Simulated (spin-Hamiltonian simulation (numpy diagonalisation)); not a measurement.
# Zeeman diagram of Ni²⁺

Levels of a spin Hamiltonian for Ni²⁺ with the field along z. Spin S = 1; g = 2.2396; D = 6320 MHz.

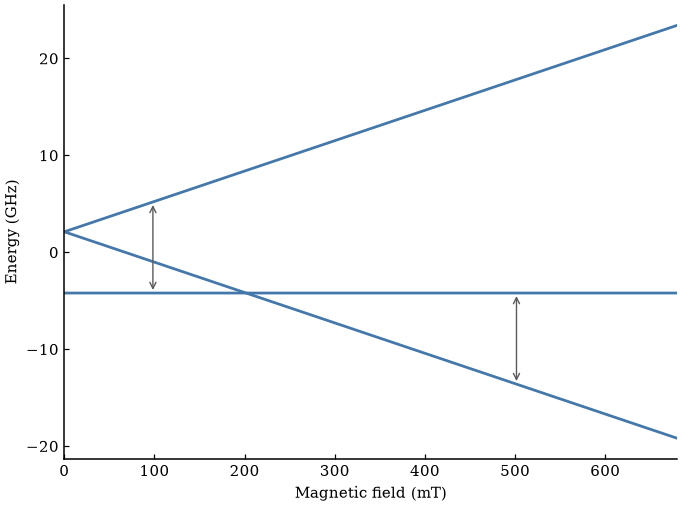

The diagram has 3 levels: 2S + 1 = 3 for the electron spin; the nucleus is left out. At zero field they fall into two groups, 6320 MHz apart. The splitting is the zero-field splitting of the electron spin. Arrows mark the allowed transitions at 9.4 GHz: 98.3 mT and 501.5 mT. Levels 1 and 2, counted from below, cross at 202 mT.

Values given without a source come from calculations.
